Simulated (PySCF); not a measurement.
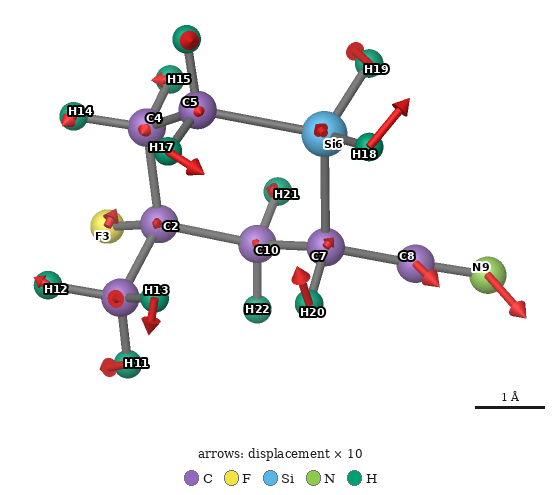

This is a relaxation of C7H12FNSi. The starting structure is drawn; red arrows show the displacements, 10 times their true length. The two geometries are superimposed by the best rigid fit.

The picture is a ball-and-stick view, seen from a free direction.

The start comes from GFN2-xTB.

Computed with PySCF, PBE0-D3(BJ)/def2-SVP geometry optimisation, gas phase. 

Describe the change and its energy.

Answer. The N atom moves most after the best rigid fit: 0.10 Å. Largest moves by element: N 0.10 Å, H 0.10 Å, C 0.06 Å, F 0.03 Å, Si 0.03 Å. Near-neighbour distances that change, for instance: H–Si 1.464 → 1.491 Å, C–C 1.431 → 1.450 Å, C–Si 1.901 → 1.883 Å, C–N 1.145 → 1.159 Å. Among the angles between lasting bonds that change: Si–C–H 110.1° → 106.7°, C–C–C 110.0° → 112.3°, Si–C–H 110.9° → 108.9°. After 7 geometry steps the energy has fallen by 0.090 eV. The largest force component goes from 1.4 to 0.011 eV/Å. The run took roughly 2.8 core-minutes on a shared host.
